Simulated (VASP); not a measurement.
# ZnO (P6_3mc): a series in a change of volume

How do the elastic response and the band edges of ZnO follow a change of volume?

Calculated with VASP 6.6.1; LDA; plane waves and PAW (Zn, O), in the first sound run; inputs show where later runs differ.

## (1) Starting point

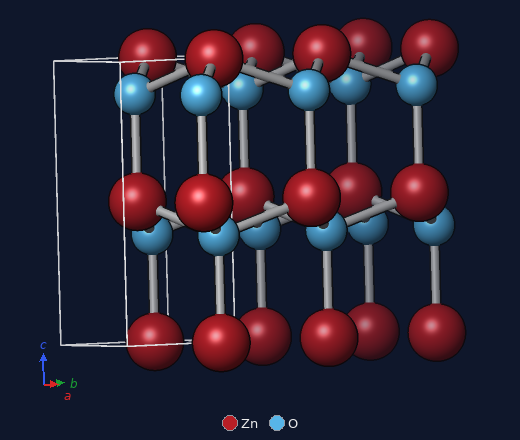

The starting structure, seen from a free direction (zinc red, oxygen blue). 2×3×1 cells are drawn. Some periodic images of atoms are drawn too.

Structure file:

```xyz
4
Lattice="3.1938 0.0000 0.0000 -1.5969 2.7659 0.0000 0.0000 0.0000 5.1630" Properties=species:S:1:pos:R:3 pbc="T T T"
Zn    0.0000    1.8439    0.0092
Zn    1.5969    0.9220    2.5907
O     0.0000    1.8439    1.9630
O     1.5969    0.9220    4.5445
```

## (2) Relax the crystal, LDA

The series starts from the cell that this level prefers, so that zero strain is near zero stress.

Level: LDA; plane waves and PAW (Zn, O).

INCAR

```
SYSTEM = ZnO
PREC = Accurate
ENCUT = 600
EDIFF = 1E-07
NELM = 120
ISMEAR = 0
SIGMA = 0.02
LREAL = .FALSE.
ALGO = Normal
GGA = CA
NBANDS = 24
LASPH = .TRUE.
LORBIT = 11
LWAVE = .FALSE.
LCHARG = .FALSE.
KPAR = 16
IBRION = 2
NSW = 40
ISIF = 3
EDIFFG = -0.005
POTIM = 0.4
```

POSCAR

```
ZnO
1.0
    3.1937689529      0.0000000000      0.0000000000
   -1.5968844764      2.7658850467      0.0000000000
    0.0000000000      0.0000000000      5.1629500722
Zn O
2 2
Direct
    0.3333333333      0.6666666667      0.0017855574
    0.6666666667      0.3333333333      0.5017855574
    0.3333333333      0.6666666667      0.3802144426
    0.6666666667      0.3333333333      0.8802144426
```

KPOINTS

```
Automatic mesh
0
Gamma
11 11 6
0 0 0
```

The projector-augmented-wave data sets are Zn and O (LDA family, release 64).

The run is started by

```console
> mpirun -np 16 vasp_std
```

Output:

```text
[banner, memory and clock lines left out]
running   16 mpi-ranks, on    1 nodes
[...]
|                                                                             |
|           W    W    AA    RRRRR   N    N  II  N    N   GGGG   !!!           |
|           W    W   A  A   R    R  NN   N  II  NN   N  G    G  !!!           |
|           W    W  A    A  R    R  N N  N  II  N N  N  G       !!!           |
|           W WW W  AAAAAA  RRRRR   N  N N  II  N  N N  G  GGG   !            |
|           WW  WW  A    A  R   R   N   NN  II  N   NN  G    G                |
|           W    W  A    A  R    R  N    N  II  N    N   GGGG   !!!           |
|                                                                             |
|     For optimal performance we recommend to set                             |
|       NCORE = 2 up to number-of-cores-per-socket                            |
|     NCORE specifies how many cores store one orbital (NPAR=cpu/NCORE).      |
|     This setting can greatly improve the performance of VASP for DFT.       |
[...]
|     Unfortunately you need to use the default for GW and RPA                |
|     calculations (for HF NCORE is supported but not extensively tested      |
|     yet).                                                                   |
|                                                                             |

 LDA part: xc-table for (Slater(with rela. corr.)+CA(PZ))
 , standard interpolation
 POSCAR, INCAR and KPOINTS ok, starting setup
[...]
entering main loop
       N       E                     dE             d eps       ncg     rms          rms(c)
DAV:   1     0.300389963719E+03    0.30039E+03   -0.20316E+04  3112   0.244E+03
DAV:   2     0.551037235299E+01   -0.29488E+03   -0.27867E+03  3296   0.458E+02
DAV:   3    -0.237501579140E+02   -0.29261E+02   -0.29021E+02  3568   0.148E+02
DAV:   4    -0.242331356595E+02   -0.48298E+00   -0.48271E+00  3496   0.198E+01
[...]
DAV:  14    -0.211634116033E+02    0.22513E-05   -0.38094E-06  4192   0.214E-02    0.316E-03
DAV:  15    -0.211634115627E+02    0.40593E-07   -0.11238E-06  3216   0.879E-03    0.885E-04
DAV:  16    -0.211634115590E+02    0.37135E-08   -0.87151E-09  1680   0.105E-03
   1 F= -.21163412E+02 E0= -.21163412E+02  d E =-.211634E+02
[...]
reached required accuracy - stopping structural energy minimisation
```

The job ended after 14 s (16 MPI ranks of Intel Xeon Platinum 8259CL at 2.50GHz (Skylake/Cascade Lake), shared host; peak memory 3.4 GiB; 2.3 min of CPU time).

The logs omit lines about the potential files and the build; timing stands in the text.

OUTCAR, selected parts (step 2):

```text
  Total        0.0133978      0.0133978      0.0193903      0.0000000     -0.0000000     -0.0000000
  in kB        0.4706628      0.4706628      0.6811748      0.0000000     -0.0000000     -0.0000000
  external PRESSURE =       0.5408335 kB  Pullay stress =       0.0000000 kB

 POSITION                                       TOTAL-FORCE (eV/Angst)
 -----------------------------------------------------------------------------------
     -0.00000      1.84392      0.00922        -0.000000      0.000000      0.000088
      1.59688      0.92196      2.59069         0.000000     -0.000000      0.000088
     -0.00000      1.84392      1.96303         0.000000      0.000000     -0.000088
      1.59688      0.92196      4.54450         0.000000     -0.000000     -0.000088
 -----------------------------------------------------------------------------------
    total drift:                               -0.000000     -0.000000     -0.001111

  FREE ENERGIE OF THE ION-ELECTRON SYSTEM (eV)
  ---------------------------------------------------
  free  energy   TOTEN  =       -21.1634115590 eV

  energy  without entropy=      -21.1634115590  energy(sigma->0) =      -21.16341156

 reached required accuracy - stopping structural energy minimisation

[... 3 further parts left out ...]
[key lines of the parts left out:]
E-fermi :   1.4355
```

Read from the output:

| Property | Result |
| --- | --- |
| energy(sigma→0) of the program | -21.1634 eV |
| stress, compression positive | xx, yy, zz 0.05, 0.05, 0.07 GPa |
| volume | 45.607 Å³ |
| ionic steps | 1 |

## (3) Relax at fixed volume, LDA

One member in full: the volume is scaled by 0.99, and shape and atoms relax at that volume.

Level: LDA; plane waves and PAW (Zn, O).

Edit INCAR of step 2 so:

```diff
@@ -15,7 +15,7 @@
 LCHARG = .FALSE.
-KPAR = 16
+KPAR = 4
 IBRION = 2
 NSW = 40
-ISIF = 3
-EDIFFG = -0.005
+ISIF = 4
+EDIFFG = -0.004
 POTIM = 0.4
```

POSCAR

```
ZnO
1.0
    3.1830873716      0.0000000000      0.0000000000
   -1.5915436857      2.7566345259      0.0000000000
    0.0000000000      0.0000000000      5.1456825517
Zn O
2 2
Direct
    0.3333333333      0.6666666667      0.0017855574
    0.6666666667      0.3333333333      0.5017855574
    0.3333333333      0.6666666667      0.3802144426
    0.6666666667      0.3333333333      0.8802144426
```

KPOINTS is that of step 2.

The run is started by

```console
> mpirun -np 4 vasp_std
```

Output:

```text
[banner, memory and clock lines left out]
running    4 mpi-ranks, on    1 nodes
[...]
LDA part: xc-table for (Slater(with rela. corr.)+CA(PZ))
 , standard interpolation
 POSCAR, INCAR and KPOINTS ok, starting setup
[...]
entering main loop
       N       E                     dE             d eps       ncg     rms          rms(c)
DAV:   1     0.301755822437E+03    0.30176E+03   -0.20398E+04  3096   0.246E+03
DAV:   2     0.563565891647E+01   -0.29612E+03   -0.28097E+03  3384   0.458E+02
DAV:   3    -0.237476733621E+02   -0.29383E+02   -0.29142E+02  3480   0.149E+02
DAV:   4    -0.242363055728E+02   -0.48863E+00   -0.48824E+00  3600   0.199E+01
[...]
DAV:  13    -0.211598212235E+02   -0.11679E-05   -0.33181E-06  4752   0.560E-02    0.116E-02
DAV:  14    -0.211598191874E+02    0.20361E-05   -0.36092E-06  4672   0.255E-02    0.278E-03
DAV:  15    -0.211598191701E+02    0.17244E-07   -0.77887E-07  3200   0.686E-03
   1 F= -.21159819E+02 E0= -.21159819E+02  d E =-.211598E+02
[...]
reached required accuracy - stopping structural energy minimisation
```

Elapsed: 36 s, on 4 MPI ranks; peak memory 0.76 GiB.

OUTCAR, selected parts (step 3):

```text
  Total        0.4797925      0.4797925      0.4851013      0.0000000     -0.0000000      0.0000000
  in kB       17.0252436     17.0252436     17.2136219      0.0000000     -0.0000000      0.0000000
  external PRESSURE =      17.0880364 kB  Pullay stress =       0.0000000 kB

 POSITION                                       TOTAL-FORCE (eV/Angst)
 -----------------------------------------------------------------------------------
     -0.00000      1.83776      0.00919         0.000000     -0.000000      0.001144
      1.59154      0.91888      2.58203        -0.000000      0.000000      0.001144
     -0.00000      1.83776      1.95646        -0.000000     -0.000000     -0.001144
      1.59154      0.91888      4.52930         0.000000     -0.000000     -0.001144
 -----------------------------------------------------------------------------------
    total drift:                               -0.000000     -0.000000     -0.000398

  FREE ENERGIE OF THE ION-ELECTRON SYSTEM (eV)
  ---------------------------------------------------
  free  energy   TOTEN  =       -21.1598191701 eV

  energy  without entropy=      -21.1598191701  energy(sigma->0) =      -21.15981917

[... 2 parts as in an earlier step ...]

[... 2 further parts left out ...]
[key lines of the parts left out:]
E-fermi :   1.5295
```

This run gave:

| Quantity | Value |
| --- | --- |
| energy(sigma→0) of the program | -21.1598 eV |
| stress, compression positive | xx, yy, zz 1.70, 1.70, 1.72 GPa |
| ionic steps | 1 |

## (4) Band edges, TB-mBJ with spin-orbit coupling

Short lines in KPOINTS_OPT sample the zone centre along and across the axis, for masses, and the other valleys.

Level: TB-mBJ, spin-orbit coupling; plane waves and PAW (Zn, O).

INCAR

```
SYSTEM = ZnO
PREC = Accurate
ENCUT = 600
EDIFF = 1E-06
NELM = 150
ISMEAR = 0
SIGMA = 0.02
LREAL = .FALSE.
ALGO = Normal
METAGGA = MBJ
LASPH = .TRUE.
LNONCOLLINEAR = .TRUE.
MAGMOM = 0 0 0 0 0 0 0 0 0 0 0 0
NBANDS = 46
GGA_COMPAT = .FALSE.
LSORBIT = .TRUE.
LWAVE = .FALSE.
LCHARG = .FALSE.
KPAR = 4
```

POSCAR is that of step 3.

KPOINTS

```
Automatic mesh
0
Gamma
9 9 5
0 0 0
```

KPOINTS_OPT

```
Line mode
6
Line-mode
Reciprocal
  0.00000000   0.00000000   0.00000000
  0.00000000   0.00000000   0.04094804

  0.00000000   0.00000000   0.00000000
 -0.02533020   0.01266510   0.00000000

  0.50000000   0.00000000   0.00000000
  0.50000000   0.00000000   0.50000000

  0.33333333   0.33333333   0.00000000
  0.33333333   0.33333333   0.50000000
```

The run is started by

```console
> mpirun -np 4 vasp_ncl
```

Output:

```text
[banner, memory and clock lines left out]
running    4 mpi-ranks, on    1 nodes
[...]
|                                                                             |
|               ----> ADVICE to this user running VASP <----                  |
|                                                                             |
|     You enforced a specific xc type in the INCAR file but a different       |
|     [... a line on the potential file left out ...]
|     I HOPE YOU KNOW WHAT YOU ARE DOING!                                     |
|                                                                             |

 LDA part: xc-table for (None), standard interpolation
 POSCAR, INCAR and KPOINTS ok, starting setup
[...]
entering main loop
       N       E                     dE             d eps       ncg     rms          rms(c)
DAV:   1     0.371405012174E+03    0.37141E+03   -0.18694E+04  5528   0.252E+03
DAV:   2     0.105269480200E+02   -0.36088E+03   -0.34062E+03  5584   0.568E+02
DAV:   3    -0.527607479809E+02   -0.63288E+02   -0.61971E+02  5998   0.219E+02
DAV:   4    -0.561446453267E+02   -0.33839E+01   -0.33590E+01  6342   0.516E+01
[...]
DAV:  55    -0.484914084379E+02   -0.34058E-05   -0.32481E-12  2838   0.284E-05    0.997E-07
DAV:  56    -0.484914106421E+02   -0.22042E-05    0.22034E-12  2814   0.124E-05    0.159E-06
DAV:  57    -0.484914096661E+02    0.97604E-06   -0.24604E-13  2850   0.950E-06
   1 F= -.48491410E+02 E0= -.48491410E+02  d E =-.613824E-28  mag=    -0.0000    -0.0000     0.0000
 Start KPOINTS_OPT (optional k-point list driver)
k-point batch [1-24\24]
       N       E                     dE             ncg
DAV:   1     0.900880840297E+04   -0.10291E+05     2208
DAV:   2     0.104362629784E+03   -0.89044E+04     2256
DAV:   3    -0.126244216779E+04   -0.13668E+04     2416
DAV:   4    -0.132217961388E+04   -0.59737E+02     2474
DAV:   5    -0.132263798476E+04   -0.45837E+00     2476
DAV:   6    -0.132264253823E+04   -0.45535E-02     2460
DAV:   7    -0.132264261026E+04   -0.72028E-04     2492
DAV:   8    -0.132264261154E+04   -0.12855E-05     1790
DAV:   9    -0.132264261164E+04   -0.10002E-06     1624
```

Elapsed: 18 min, on 4 MPI ranks; peak memory 2.4 GiB; 47 min of CPU time.

OUTCAR, selected parts (step 4):

```text
  LATTYP: Found a hexagonal cell.
 ALAT       =     3.1830873716
 C/A-ratio  =     1.6165696856

 Subroutine GETGRP returns: Found 12 space group operations
 (whereof  6 operations were pure point group operations)

The static configuration has the point symmetry C_3v.
 The point group associated with its full space group is C_6v.

 Found     60 irreducible k-points:

   k-points           NKPTS =     60   k-points in BZ     NKDIM =     60   number of bands    NBANDS=     46

   dimension x,y,z NGX =    28 NGY =   28 NGZ =   42
   dimension x,y,z NGXF=    56 NGYF=   56 NGZF=   84

   ENCUT  =  600.0 eV  44.10 Ry    6.64 a.u.   6.36  6.36 10.28*2*pi/ulx,y,z

   NELECT =      36.0000    total number of electrons

 E-fermi :   3.4621

 k-point     1 :       0.0000    0.0000    0.0000
  band No.  band energies     occupation
    ...
     32       3.1669      1.00000
     33       3.2585      1.00000
     34       3.2585      1.00000
     35       3.3145      1.00000
     36       3.3145      1.00000
     37       5.8925      0.00000
     38       5.8925      0.00000
     39      10.6959      0.00000
     40      10.6959      0.00000
     41      13.3535      0.00000
    ...

 k-point     2 :       0.1111    0.0000    0.0000
  band No.  band energies     occupation
    ...
     32       2.8571      1.00000
     33       3.0785      1.00000
     34       3.1073      1.00000
     35       3.2000      1.00000
     36       3.2127      1.00000
     37       6.5097      0.00000
     38       6.5114      0.00000
     39      11.1843      0.00000
     40      11.1964      0.00000
     41      13.3227      0.00000
    ...

  Total     -224.8910500   -224.8910499   -224.8795281     -0.0000000      0.0000000      0.0000000
  in kB    -7980.1676189  -7980.1676167  -7979.7587678     -0.0000003      0.0000000      0.0000000
  external PRESSURE =   -7980.0313345 kB  Pullay stress =       0.0000000 kB

 POSITION                                       TOTAL-FORCE (eV/Angst)
 -----------------------------------------------------------------------------------
     -0.00000      1.83776      0.00919        -0.000000     -0.000000      0.081535
      1.59154      0.91888      2.58203        -0.000000      0.000000      0.081535
     -0.00000      1.83776      1.95646         0.000000     -0.000000     -0.081535
      1.59154      0.91888      4.52930        -0.000000      0.000000     -0.081535
 -----------------------------------------------------------------------------------
    total drift:                               -0.000000      0.000000      0.607919

  FREE ENERGIE OF THE ION-ELECTRON SYSTEM (eV)
  ---------------------------------------------------
  free  energy   TOTEN  =       -48.4914096661 eV

  energy  without entropy=      -48.4914096661  energy(sigma->0) =      -48.49140967

 Spin-Orbit-Coupling matrix elements
 Ion:    1  E_soc:     -0.0066660
 Ion:    2  E_soc:     -0.0066660
 Ion:    3  E_soc:     -0.0001900
 Ion:    4  E_soc:     -0.0001900

[... 1 part as in an earlier step ...]

[... 7 further parts left out ...]
```

## (5) Band edges, r2SCAN

Short lines in KPOINTS_OPT sample the zone centre along and across the axis, for masses, and the other valleys.

Level: r2SCAN; plane waves and PAW (Zn, O).

INCAR

```
SYSTEM = ZnO
PREC = Accurate
ENCUT = 600
EDIFF = 1E-06
NELM = 100
ISMEAR = 0
SIGMA = 0.02
LREAL = .FALSE.
ALGO = Normal
METAGGA = R2SCAN
LASPH = .TRUE.
NBANDS = 23
LWAVE = .FALSE.
LCHARG = .FALSE.
KPAR = 4
```

POSCAR is that of step 4.

KPOINTS is that of step 4.

KPOINTS_OPT is that of step 4.

The run is started by

```console
> mpirun -np 4 vasp_std
```

Output:

```text
[banner, memory and clock lines left out]
running    4 mpi-ranks, on    1 nodes
[...]
[... a notice as in an earlier step ...]

 LDA part: xc-table for (None), standard interpolation
 POSCAR, INCAR and KPOINTS ok, starting setup
[...]
entering main loop
       N       E                     dE             d eps       ncg     rms          rms(c)
DAV:   1     0.295698919454E+02    0.29570E+02   -0.21241E+04  1656   0.263E+03
DAV:   2    -0.273704197690E+03   -0.30327E+03   -0.29082E+03  1761   0.483E+02
DAV:   3    -0.305116638955E+03   -0.31412E+02   -0.31180E+02  1915   0.161E+02
DAV:   4    -0.305660058028E+03   -0.54342E+00   -0.54300E+00  1915   0.220E+01
[...]
DAV:  13    -0.295253411884E+03    0.21352E-04   -0.17495E-04  2300   0.185E-01    0.123E-02
DAV:  14    -0.295253412526E+03   -0.64220E-06   -0.16584E-05  2440   0.824E-02    0.157E-02
DAV:  15    -0.295253412694E+03   -0.16835E-06   -0.54695E-06  1845   0.243E-02
   1 F= -.29525341E+03 E0= -.29525341E+03  d E =-.680636E-37
 Start KPOINTS_OPT (optional k-point list driver)
k-point batch [1-24\24]
       N       E                     dE             ncg
DAV:   1     0.473655298155E+04   -0.15530E+05     1104
DAV:   2    -0.223570652834E+04   -0.69723E+04     1216
DAV:   3    -0.287592734130E+04   -0.64022E+03     1279
DAV:   4    -0.288582824003E+04   -0.99009E+01     1293
DAV:   5    -0.288588395357E+04   -0.55714E-01     1265
DAV:   6    -0.288588453880E+04   -0.58523E-03     1279
DAV:   7    -0.288588454730E+04   -0.85021E-05     1255
DAV:   8    -0.288588454743E+04   -0.13584E-06      895
```

Run time: 2 min. Hardware: 4 MPI ranks; peak memory 0.86 GiB; 5.4 min of CPU time.

Parts of OUTCAR (step 5):

```text
  Total        2.2820427      2.2820427      2.2140452      0.0000000     -0.0000000      0.0000000
  in kB       80.9773598     80.9773598     78.5644948      0.0000000     -0.0000000      0.0000000
  external PRESSURE =      80.1730715 kB  Pullay stress =       0.0000000 kB

 POSITION                                       TOTAL-FORCE (eV/Angst)
 -----------------------------------------------------------------------------------
     -0.00000      1.83776      0.00919         0.000000     -0.000000     -0.009350
      1.59154      0.91888      2.58203        -0.000000      0.000000     -0.009350
     -0.00000      1.83776      1.95646        -0.000000     -0.000000      0.009350
      1.59154      0.91888      4.52930        -0.000000      0.000000      0.009350
 -----------------------------------------------------------------------------------
    total drift:                               -0.000000     -0.000000     -0.028267

  FREE ENERGIE OF THE ION-ELECTRON SYSTEM (eV)
  ---------------------------------------------------
  free  energy   TOTEN  =      -295.2534126944 eV

  energy  without entropy=     -295.2534126944  energy(sigma->0) =     -295.25341269

[... 1 part as in an earlier step ...]

[... 2 further parts left out ...]
[key lines of the parts left out:]
E-fermi :   1.6364
```

Read from the output:

```
energy(sigma→0) of the program : -295.2534 eV
stress, compression positive   : xx, yy, zz 8.10, 8.10, 7.86 GPa
```

The run ends at a pressure of 8.02 GPa, with forces up to 0.0094 eV/Å.

[end of part 1 of 2]

[Lines on the potential files, build, host, timing and source positions are cut from VASP's logs without a mark.]

[Logs are printed without paths, hosts, clocks, repeated set-up lines and the standing remarks that a program may print on its own settings, such as how far it seeks lower states.]

[Hosts, paths, dates, database ids (printed as entryN), source tags and the programs' standing remarks are cut or masked in the printed files.]

[In band tables of VASP the shares of atoms and orbitals are scaled to a sum of 1 inside the atoms' spheres.]
